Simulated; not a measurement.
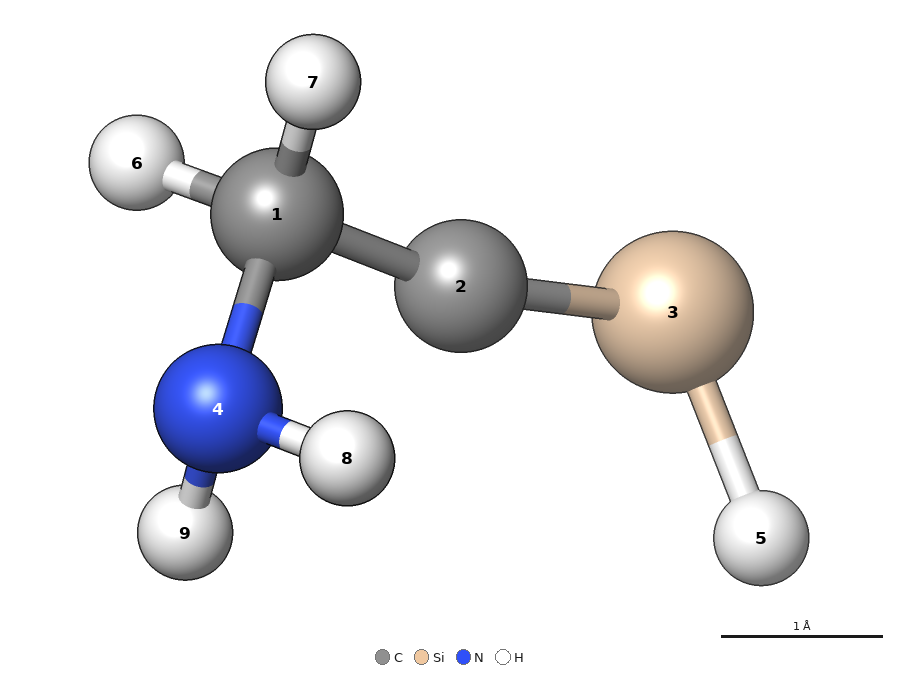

Numbered structure. The computed structure is the end point of a PBE-D4/def2-SVP optimisation. No frequency run is at hand to confirm it as a minimum.

Question: Describe the coordination of atom 3.

Answer: Si3 has 2 neighbours (C2 at 1.69, H5 at 1.51 Å); the arrangement is bent.

Question: How are the neighbours of atom 4 arranged?

Answer: N4 has 3 neighbours (C1 at 1.48, H8 at 1.03, H9 at 1.03 Å); the arrangement is trigonal pyramidal.

Question: Describe the coordination of atom 1.

Answer: C1 has 4 neighbours (C2 at 1.46, N4 at 1.48, H6 at 1.11, H7 at 1.11 Å); the arrangement is tetrahedral.

The calculation behind this (9 atoms in its input) took 23 s of wall time on 2 threads of Arm Neoverse V1. The host was shared, so the time is rough. The program was a development build.
